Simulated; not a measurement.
# SnPt (model cell, started as wurtzite) under biaxial strain

How do the modes of SnPt (model cell, started as wurtzite) change when it is clamped to substrates of other lattice constants?

Program: an electronic-structure code. Level of theory: DFT PBEsol, scalar-relativistic, plane waves, PAW. Results are calculated unless marked as measured.

The structure was built from a prototype and need not be the compound's stable phase.

**1. Set-up**

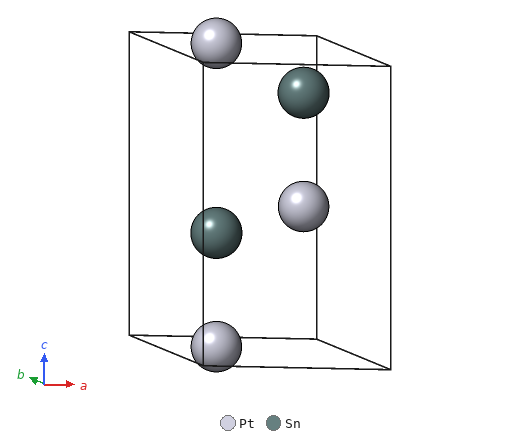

The cell as given, slightly off an axis (platinum light grey, tin teal). Some periodic images of atoms are drawn too.

Coordinates:

```cif
data_structure
_symmetry_space_group_name_H-M 'P6_3mc'
_symmetry_Int_Tables_number 186
_cell_length_a 4.3364
_cell_length_b 4.3364
_cell_length_c 7.0814
_cell_angle_alpha 90.000
_cell_angle_beta 90.000
_cell_angle_gamma 120.000
_cell_volume 115.32
loop_
_atom_site_label
_atom_site_type_symbol
_atom_site_symmetry_multiplicity
_atom_site_Wyckoff_symbol
_atom_site_fract_x
_atom_site_fract_y
_atom_site_fract_z
_atom_site_occupancy
Pt1 Pt 2 b 0.33333 0.66667 0.00000 1
Sn1 Sn 2 b 0.33333 0.66667 0.37500 1
```

**2. Bringing the structure to rest**

Harmonic phonons are second derivatives at a point where the forces vanish, and they are wanted at zero stress, so atoms and cell are relaxed first.

The input, input.yaml:

```yaml
crystal:
  lattice:
    - [4.33641, 0.0, 0.0]
    - [-2.16821, 3.75544, 0.0]
    - [0.0, 0.0, 7.08136]
  atoms:
    - { symbol: Pt, position: [0.333333, 0.666667, 0.0] }
    - { symbol: Pt, position: [0.666667, 0.333333, 0.5] }
    - { symbol: Sn, position: [0.333333, 0.666667, 0.375] }
    - { symbol: Sn, position: [0.666667, 0.333333, 0.875] }
kpoints:
  mp_grid: { grid: [12, 12, 6] }
hamiltonian:
  xc: pbesol
scf:
  occupations: { method: gaussian, width: 0.1 }
output:
  forces: true
  stress: true
  eigenvalues: true
relax:
  adjacent_minimum: "off"
  f_tol: 0.005
  max_steps: 80
  cell: { stress_tol: 0.05 }
```

On the command line:

```
> dft run input.yaml --threads 8 --pin off --max-ram 14336MiB --backend cpu --events-out ev --progress --plain --runs-dir out
```

Numbers of over 12 decimals in the logs are rounded to 6 here.

The log of the run:

```text
Warning: the atoms were moved onto the symmetric positions of the space group found under crystal.symmetry.tolerance 1.0e-5 (fractional; no operation is sought that the atoms, as they stand in a round, miss by more than twice it, and no atom is moved by as much as it), and the run uses the moved positions. Before a round's move an operation carried an atom to 4.34e-6 Å from where it should land, the largest such dist [...]
Engine: dft, aarch64-unknown-linux-gnu
Pseudopotentials: kind: paw
Pseudopotential: Pt, paw, valence charge 18, recommended cutoff 420 eV (normal), Pt.paw
Pseudopotential: Sn, paw, valence charge 14, recommended cutoff 420 eV (normal), Sn.paw
Functional definition: PBEsol
  exchange = pbesol_x
  correlation = pbesol_c
Crystal: 4 atoms, lattice volume = 115.321 Å³
Basis set: ecut = 420 eV, 2273 PW (Γ), exchange–correlation on 60×60×96 points (8 copies of the dense FFT grid, shifted against one another)
Bands: 39, of which v1, the nominal top of the filled ones, is band 32 counted from 1 (31 counted from 0)
Symmetry: 12 space group operations
Space group: P63mc (ITA 186), of the structure as read, at distance tolerance 4.9e-5 Å
k-points: 76 of 864 (time reversal used)
Non-local potential: Pt, projectors of the file, l = 0: 3, l = 1: 2, l = 2: 2, l = 3: 1
Non-local potential: Sn, projectors of the file, l = 0: 2, l = 1: 2, l = 2: 2, l = 3: 2
PAW form: soft (Blöchl's): semilocal exchange-correlation on the pseudo side does not see the compensation charge
PAW frozen core: Pt, regenerated for the run's functional, and the local potential with it (the file was generated under x = pbe(κ = 0.804, μ = 0.219515), c = pbe(β = 0.066725))
PAW frozen core: Sn, regenerated for the run's functional, and the local potential with it (the file was generated under x = pbe(κ = 0.804, μ = 0.219515), c = pbe(β = 0.066725))
PAW one-centre angular grid: Pt, 590 points (default); XC on 64 Gauss nodes
PAW one-centre angular grid: Sn, 590 points (default); XC on 64 Gauss nodes
Initial density: superposition of atomic densities (neutral atoms: chi_scale 0, normalization atom), corrected by the library's trained network
Initial wavefunctions: pseudopotential atomic-orbital guess
Functional: x = pbesol(κ = 0.804, μ = 0.123457), c = pbesol(β = 0.046)
SCF iter   1: F=—  HF=-36667.174194 eV  |F-HF|=—  |Δ(HF+E_count)|=         —  Δρ=3.07e-3  dr2=1.06e-2  ethr=1.77e-3  ⟨swp⟩=6.6  Hψ=12043  notcnv=0
preconditioner: auto → LDOS  [metal: Δε(μ)=0.030 eV  Ē_g=14.365 eV  σ=0.100 eV  W_gap=0.16  n_scr=34 (ndim 8)  ℏωp=24.0 eV  f_vac=0.075  D(μ)=1.39/eV (n_scr^D=2)  β→1.0]
SCF iter   2: F=—  HF=-36667.174356 eV  |F-HF|=—  |Δ(HF+E_count)|=   1.62e-4  Δρ=2.77e-3  dr2=1.06e-2  ethr=1.65e-5  ⟨swp⟩=2.5  Hψ=5828  notcnv=0  defer=2
SCF iter   3: F=—  HF=-36667.171508 eV  |F-HF|=—  |Δ(HF+E_count)|=   2.85e-3  Δρ=3.58e-4  dr2=1.60e-4  ethr=1.65e-5  ⟨swp⟩=3.0  Hψ=5082  notcnv=0  defer=2
SCF iter   4: F=—  HF=-36667.171488 eV  |F-HF|=—  |Δ(HF+E_count)|=   2.01e-5  Δρ=8.18e-5  dr2=8.75e-6  ethr=2.50e-7  ⟨swp⟩=2.0  Hψ=3830  notcnv=0  defer=2
SCF iter   5: F=—  HF=-36667.171495 eV  |F-HF|=—  |Δ(HF+E_count)|=   6.98e-6  Δρ=1.61e-5  dr2=3.22e-7  ethr=1.37e-8  ⟨swp⟩=2.0  Hψ=4601  notcnv=0  defer=2
SCF iter   6: F=-36667.171495 eV  HF=-36667.171495 eV  |F-HF|=4.65e-9  |Δ(HF+E_count)|=   2.08e-7  Δρ=4.55e-6  dr2=3.79e-8  ethr=1.56e-10  ⟨swp⟩=9.9  Hψ=13331  notcnv=0
SCF 1 converged in 6 iterations: F = -36667.171495 eV  dr2 = 3.79e-8
  greatest PAW one-centre occupation: 1.000 electrons in one spin orbital (limit 2), on the Pt atom at site 1 (counted from 0), in its partial waves of l = 0
relax step   1: F+E_penalty+E_count = -36667.17149508 eV  Δ(F+E_penalty+E_count) = +0.000e0 eV  max|allowed force component| = 4.786e-2 eV/Å  Δτ_max = 0.0000 Å  P = -6.073 GPa  Ω = 115.321 Å³  (6 SCF iters, dr2 threshold 1.00e-7 eV, accepted)
Crystal: 4 atoms, lattice volume = 99.878 Å³
Basis set: ecut = 420 eV, 1967 PW (Γ), exchange–correlation on 60×60×96 points (8 copies of the dense FFT grid, shifted against one another)
Initial density: handed on by an earlier stage of this run
Initial wavefunctions: those handed on with the density
iter 1 solved again at ethr=2.27e-4 eV; its pass at ethr=3.10e-3 eV (dr2=1.45e-1 eV) is discarded
SCF iter   1: F=—  HF=-36667.294505 eV  |F-HF|=—  |Δ(HF+E_count)|=         —  Δρ=1.02e-2  dr2=1.47e-1  ethr=2.27e-4  ⟨swp⟩=1.0  Hψ=16469  notcnv=0
preconditioner: auto → LDOS  [metal: Δε(μ)=0.060 eV  Ē_g=15.126 eV  σ=0.100 eV  W_gap=0.33  n_scr=22 (ndim 8)  ℏωp=25.7 eV  f_vac=0.035  D(μ)=1.23/eV (n_scr^D=2)  β→1.0]
SCF iter   2: F=—  HF=-36667.303880 eV  |F-HF|=—  |Δ(HF+E_count)|=   9.37e-3  Δρ=1.12e-2  dr2=1.75e-1  ethr=2.27e-4  ⟨swp⟩=3.0  Hψ=6484  notcnv=0
SCF iter   3: F=—  HF=-36667.264436 eV  |F-HF|=—  |Δ(HF+E_count)|=   3.94e-2  Δρ=4.63e-4  dr2=1.25e-4  ethr=2.27e-4  ⟨swp⟩=2.0  Hψ=4640  notcnv=0  defer=132
SCF iter   4: F=—  HF=-36667.264586 eV  |F-HF|=—  |Δ(HF+E_count)|=   1.50e-4  Δρ=1.80e-4  dr2=2.74e-5  ethr=1.95e-7  ⟨swp⟩=2.9  Hψ=5287  notcnv=0  defer=132
SCF iter   5: F=—  HF=-36667.264579 eV  |F-HF|=—  |Δ(HF+E_count)|=   7.13e-6  Δρ=3.73e-5  dr2=1.64e-6  ethr=4.29e-8  ⟨swp⟩=2.0  Hψ=4585  notcnv=0  defer=132
SCF iter   6: F=-36667.264579 eV  HF=-36667.264579 eV  |F-HF|=4.72e-8  |Δ(HF+E_count)|=   1.67e-7  Δρ=9.83e-6  dr2=9.76e-8  ethr=6.25e-10  ⟨swp⟩=9.9  Hψ=13217  notcnv=0
SCF 2 converged in 6 iterations: F = -36667.264579 eV  dr2 = 9.76e-8
relax step   2: F+E_penalty+E_count = -36667.26457938 eV  Δ(F+E_penalty+E_count) = -9.308e-2 eV  max|allowed force component| = 7.633e-2 eV/Å  Δτ_max = 0.0031 Å  P = +6.047 GPa  Ω = 99.878 Å³  energy of the carried Pulay correction = +5.390e-3 eV  (6 SCF iters, dr2 threshold 4.00e-7 eV, accepted)
Crystal: 4 atoms, lattice volume = 107.022 Å³
Basis set: ecut = 420 eV, 2093 PW (Γ), exchange–correlation on 60×60×96 points (8 copies of the dense FFT grid, shifted against one another)
iter 1 solved again at ethr=5.46e-5 eV; its pass at ethr=3.10e-3 eV (dr2=3.50e-2 eV) is discarded
SCF iter   1: F=—  HF=-36667.373849 eV  |F-HF|=—  |Δ(HF+E_count)|=         —  Δρ=4.87e-3  dr2=3.70e-2  ethr=5.46e-5  ⟨swp⟩=2.3  Hψ=14718  notcnv=0
preconditioner: auto → LDOS  [metal: Δε(μ)=0.092 eV  Ē_g=14.746 eV  σ=0.100 eV  W_gap=0.45  n_scr=34 (ndim 8)  ℏωp=24.9 eV  f_vac=0.055  D(μ)=1.49/eV (n_scr^D=2)  β→1.0]
SCF iter   2: F=—  HF=-36667.374059 eV  |F-HF|=—  |Δ(HF+E_count)|=   2.10e-4  Δρ=4.88e-3  dr2=3.58e-2  ethr=5.46e-5  ⟨swp⟩=3.0  Hψ=6132  notcnv=0
SCF iter   3: F=—  HF=-36667.366652 eV  |F-HF|=—  |Δ(HF+E_count)|=   7.41e-3  Δρ=4.95e-4  dr2=3.30e-4  ethr=5.46e-5  ⟨swp⟩=2.0  Hψ=4056  notcnv=0
SCF iter   4: F=—  HF=-36667.366564 eV  |F-HF|=—  |Δ(HF+E_count)|=   8.71e-5  Δρ=9.50e-5  dr2=7.11e-6  ethr=5.16e-7  ⟨swp⟩=2.0  Hψ=5457  notcnv=0
SCF iter   5: F=—  HF=-36667.366565 eV  |F-HF|=—  |Δ(HF+E_count)|=   4.30e-7  Δρ=1.98e-5  dr2=5.06e-7  ethr=1.11e-8  ⟨swp⟩=2.0  Hψ=4648  notcnv=0
SCF iter   6: F=-36667.366565 eV  HF=-36667.366565 eV  |F-HF|=9.33e-9  |Δ(HF+E_count)|=   9.99e-8  Δρ=5.73e-6  dr2=3.59e-8  ethr=6.25e-10  ⟨swp⟩=8.4  Hψ=12576  notcnv=0
SCF 3 converged in 6 iterations: F = -36667.366565 eV  dr2 = 3.59e-8
  greatest PAW one-centre occupation: 1.000 electrons in one spin orbital (limit 2), on the Pt atom at site 0 (counted from 0), in its partial waves of l = 0
relax step   3: F+E_penalty+E_count = -36667.36656497 eV  Δ(F+E_penalty+E_count) = -1.020e-1 eV  max|allowed force component| = 8.302e-3 eV/Å  Δτ_max = 0.0047 Å  P = -0.908 GPa  Ω = 107.022 Å³  energy of the carried Pulay correction = +2.803e-3 eV  (6 SCF iters, dr2 threshold 4.00e-7 eV, accepted)
[...]
relax step   4: F+E_penalty+E_count = -36667.37047085 eV  Δ(F+E_penalty+E_count) = -3.906e-3 eV  max|allowed force component| = 7.231e-3 eV/Å  Δτ_max = 0.0021 Å  P = -0.041 GPa  Ω = 105.945 Å³  energy of the carried Pulay correction = +3.182e-3 eV  (5 SCF iters, dr2 threshold 4.00e-7 eV, accepted)
[...]
relax step   5: F+E_penalty+E_count = -36667.37123966 eV  Δ(F+E_penalty+E_count) = -7.688e-4 eV  max|allowed force component| = 4.190e-3 eV/Å  Δτ_max = 0.0111 Å  P = -0.004 GPa  Ω = 105.843 Å³  energy of the carried Pulay correction = +3.218e-3 eV  (6 SCF iters, dr2 threshold 2.02e-8 eV, accepted)
[...]
relax step   6: F+E_penalty+E_count = -36667.37131635 eV  Δ(F+E_penalty+E_count) = -7.669e-5 eV  max|allowed force component| = 5.927e-4 eV/Å  Δτ_max = 0.0029 Å  P = +0.001 GPa  Ω = 105.815 Å³  energy of the carried Pulay correction = +3.228e-3 eV  (5 SCF iters, dr2 threshold 7.51e-9 eV, accepted)
Initial wavefunctions: pseudopotential atomic-orbital guess (no wavefunctions were taken with the density)
iter 1 solved again at ethr=6.69e-8 eV; its pass at ethr=3.10e-3 eV (dr2=4.28e-5 eV) is discarded
SCF iter   1: F=—  HF=-36667.367829 eV  |F-HF|=—  |Δ(HF+E_count)|=         —  Δρ=1.62e-4  dr2=4.51e-6  ethr=6.69e-8  ⟨swp⟩=4.3  Hψ=20249  notcnv=0
SCF iter   2: F=—  HF=-36667.367831 eV  |F-HF|=—  |Δ(HF+E_count)|=   1.73e-6  Δρ=3.84e-5  dr2=1.01e-6  ethr=7.04e-9  ⟨swp⟩=2.0  Hψ=5392  notcnv=0
SCF iter   3: F=—  HF=-36667.367831 eV  |F-HF|=—  |Δ(HF+E_count)|=   3.87e-7  Δρ=1.27e-5  dr2=1.81e-7  ethr=1.58e-9  ⟨swp⟩=2.0  Hψ=5392  notcnv=0
SCF iter   4: F=—  HF=-36667.367831 eV  |F-HF|=—  |Δ(HF+E_count)|=   4.79e-8  Δρ=1.88e-6  dr2=2.82e-9  ethr=2.83e-10  ⟨swp⟩=3.0  Hψ=5304  notcnv=0
SCF iter   5: F=—  HF=-36667.367831 eV  |F-HF|=—  |Δ(HF+E_count)|=   1.30e-9  Δρ=5.12e-7  dr2=2.53e-10  ethr=4.41e-12  ⟨swp⟩=2.0  Hψ=4745  notcnv=0
SCF iter   6: F=-36667.367831 eV  HF=-36667.367831 eV  |F-HF|=1.46e-11  |Δ(HF+E_count)|=  2.91e-11  Δρ=4.94e-8  dr2=1.80e-12  ethr=1.00e-12  ⟨swp⟩=5.6  Hψ=10752  notcnv=0
SCF 7 converged in 6 iterations: F = -36667.367831 eV  dr2 = 1.80e-12
relax step   7: F+E_penalty+E_count = -36667.36783079 eV  Δ(F+E_penalty+E_count) = +3.486e-3 eV  max|allowed force component| = 9.065e-4 eV/Å  Δτ_max = 0.0000 Å  P = +0.009 GPa  Ω = 105.815 Å³  stress off target by 2.11e-2 GPa  SCF on the basis re-selected at this cell (its energy is not comparable with the rows above)  (6 SCF iters)
basis re-selected at this cell: Δ(F+E_penalty+E_count) = +3.486e-3 eV, ΔP = +0.008 GPa vs the last step (what re-selecting the basis moved, of the pressure what is left beyond the Pulay correction that the steps carried, after the strain that the cell walked since its last selection, with what the two solves' SCF thresholds leave and, on support functions, any second-order correction that the steps lacked; it is no m [...]
SCF converged after 6 iterations
Free energy (F): -36667.367831 eV
Harris-Foulkes:  -36667.367831 eV  (|F-HF|=1.46e-11)
Internal energy: -36667.359506 eV  (E = F + TS)
E sigma→0 (E₀):  -36667.363668 eV
Entropy (-TS):   -0.008325 eV (-2.081 meV/atom)
Fermi energy:    10.755399 eV
--- Per-component energies (eV) ---
  E_band       = -854.322736
  E_kinetic    = 1655.595437
  E_local      = -7031.335916  (includes V_loc(G=0)·N_el)
  E_nonlocal   = 348.461001
  E_hartree    = 3136.078956
  E_xc         = -1277.476105
  E_vxc        = -796.598222  (∫ρ·V_xc dr)
  E_paw        = -26769.222421  (= ΣΔE_a)
  E_vpaw       = -1302.603281  (= ΣTr[D̂ρ^β])
  E_aug_tail   = 0.000361  (compensation charges beyond the density's cutoff)
  E_ewald      = -6730.604460
  E_core_change = 1.143642  (= ΣΔE_core)
  E_smearing   = -0.008325  (= −TS)
  E_closure    = -0.000000  (closes the sum)
  Σ components = -36667.367831   (vs F -36667.367831, Δ=0.00e0)
--- Forces (eV/Å), atoms counted from 1 ---
  atom   1  Pt     0.00000000    -0.00000000     0.00090643
  atom   2  Pt    -0.00000000     0.00000000     0.00090643
  atom   3  Sn     0.00000000    -0.00000000    -0.00090650
  atom   4  Sn    -0.00000000     0.00000000    -0.00090650
  max |Σ_I F_I| component: 1.48e-7 eV/Å
--- Stress (GPa, compression-positive) ---
        0.002204       0.000000       0.000000
        0.000000       0.002204       0.000000
        0.000000       0.000000       0.021122
  P = ⅓ Tr σ = 0.0085 GPa (0.085 kbar)
--- Band table (eV; the first three rows and the last of 76) ---
  k-point 0: bands = [... 28 lower, 8.2686, 8.2686, 8.5306, 14.0707, 14.0707, 15.8525, 16.1105, 16.1658, ... 3 higher]
  k-point 1: bands = [... 28 lower, 8.2620, 8.2620, 8.9692, 14.1791, 14.1791, 14.5563, 16.1788, 16.2527, ... 3 higher]
  k-point 2: bands = [... 28 lower, 8.2353, 8.2353, 10.0237, 12.9686, 14.4958, 14.4958, 15.6150, 15.6150, ... 3 higher]
  k-point 75: bands = [... 28 lower, 8.4505, 8.4505, 9.3203, 9.3203, 10.4094, 10.4094, 12.8575, 12.8575, ... 3 higher]
--- Relaxed structure (6 steps of the walk, 6 accepted, 1 SCFs on fresh bases) ---
  F+E_penalty+E_count = -36667.36783079 eV   max|allowed force component| = 9.065e-4 eV/Å   (the final SCF, on the basis selected at the relaxed cell)
  cell:  # Å, volume = 105.8148 Å³
    - [4.178968, 2.781942554976373e-6, 0]
    - [-2.089486, 3.619091, 0]
    - [0, 0, 6.996449]
  atoms:
    - { symbol: Pt, position: [0.333333, 0.666667, 0.00247404] }
    - { symbol: Pt, position: [0.666667, 0.333333, 0.502474] }
    - { symbol: Sn, position: [0.333333, 0.666667, 0.372526] }
    - { symbol: Sn, position: [0.666667, 0.333333, 0.872526] }
```

Elapsed: 85 s, on 8 threads of Arm Neoverse N1, shared host; peak memory 0.67 GiB; 7.4 min of CPU time.

The steps of the relaxation:

```
step  energy less that of the first step (eV)  largest force component (eV/Å)  pressure (GPa)  volume (Å³)
   1                                   0.0000                          0.0479           -6.07       115.32
   2                                  -0.0931                          0.0763            6.05        99.88
   3                                  -0.1951                          0.0083           -0.91       107.02
   4                                  -0.1990                          0.0072           -0.04       105.94
   5                                  -0.1997                          0.0042            0.00       105.84
   6                                  -0.1998                          0.0006            0.00       105.81
  7*                                  -0.1963                          0.0009            0.01       105.81
```

Relaxation steps marked * repeat the geometry before them on a plane-wave basis chosen anew for their cell, so energy and pressure can jump there.

The run keeps the 12 symmetry operations that it works with, so distortions that break them were not tested.

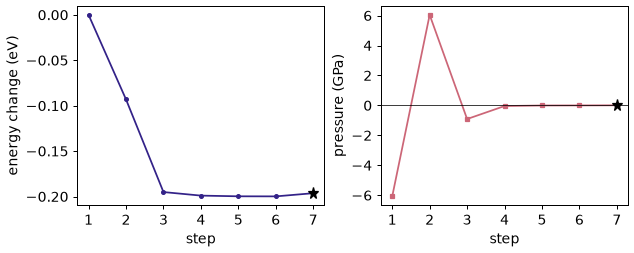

Energy and pressure along the relaxation. Stars mark steps on a basis chosen anew.

```
conventional cell, symmetrised  before  after  change
                         a (Å)   4.336  4.179  -3.6 %
                         b (Å)   4.336  4.179  -3.6 %
                         c (Å)   7.081  6.996  -1.2 %
              volume (Å³/atom)   28.83  26.45  -8.2 %
```

The atoms that moved most (Å, as changes of fractional coordinates times the final cell):

```
atom     dx     dy      dz  length
 Sn4  0.000  0.000  -0.017   0.017
 Pt1  0.000  0.000   0.017   0.017
 Pt2  0.000  0.000   0.017   0.017
 Sn3  0.000  0.000  -0.017   0.017
```

Numbers from this step:

* pressure: 0.008510 GPa
* volume per atom: 26.45 Å³
* gap on the k-mesh: 0 eV

In this step the volume went from 28.83 to 26.45 Å³/atom.

**3. Relaxation**

The relaxation is repeated from its end on the same settings, as a check that it has come to rest.

input.yaml, the sections that differ from step 2:

```yaml
crystal:
  lattice:
    - [4.1789680188, 2.7819e-06, 0.0]
    - [-2.0894864186, 3.6190910749, 0.0]
    - [0.0, 0.0, 6.9964485742]
  atoms:
    - { symbol: Pt, position: [0.3333333333, 0.6666666667, 0.0024740384] }
    - { symbol: Pt, position: [0.6666666667, 0.3333333333, 0.5024740384] }
    - { symbol: Sn, position: [0.3333333333, 0.6666666667, 0.3725259616] }
    - { symbol: Sn, position: [0.6666666667, 0.3333333333, 0.8725259616] }
output:
  forces: true
  stress: true
  eigenvalues: true
  write_density: true
  write_potential: true
  elf: true
  volumetric_format: npy
# kpoints, hamiltonian, scf, relax: as in step 2
```

The log of the run:

```text
[...]
Crystal: 4 atoms, lattice volume = 105.815 Å³
Basis set: ecut = 420 eV, 2045 PW (Γ), exchange–correlation on 60×60×96 points (8 copies of the dense FFT grid, shifted against one another)
Bands: 39, of which v1, the nominal top of the filled ones, is band 32 counted from 1 (31 counted from 0)
Symmetry: 12 space group operations
[...]
k-points: 76 of 864 (time reversal used)
[...]
cell:  # Å, volume = 105.8148 Å³
    - [4.178968, 2.7819022686004174e-6, 0.0]
    - [-2.089486, 3.619091, 0.0]
    - [0.0, 0.0, 6.9964485742]
  atoms:
    - { symbol: Pt, position: [0.333333, 0.666667, 0.00247404] }
    - { symbol: Pt, position: [0.666667, 0.333333, 0.5024740384] }
    - { symbol: Sn, position: [0.333333, 0.666667, 0.3725259616] }
    - { symbol: Sn, position: [0.666667, 0.333333, 0.872526] }
[key lines of the parts left out:]
SCF converged after 5 iterations
Free energy (F): -36667.367831 eV
Fermi energy:    10.755400 eV
P = ⅓ Tr σ = 0.0085 GPa (0.085 kbar)
```

Elapsed: 25 s, on 8 threads; peak memory 0.66 GiB; 2.1 min of CPU time.

Little changed from the start: no atom moved by 0.005 Å and no cell edge by 0.1 %.

Numbers from this step:

* pressure: 0.008511 GPa

In this step the volume went from 26.45 to 26.45 Å³/atom.

(Part 1 of 3 ends here.)

[Logs are printed without paths, hosts, clocks, repeated set-up lines and the standing remarks that a program may print on its own settings, such as how far it seeks lower states.]

[Hosts, paths, dates, database ids (printed as entryN), source tags and the programs' standing remarks are cut or masked in the printed files.]
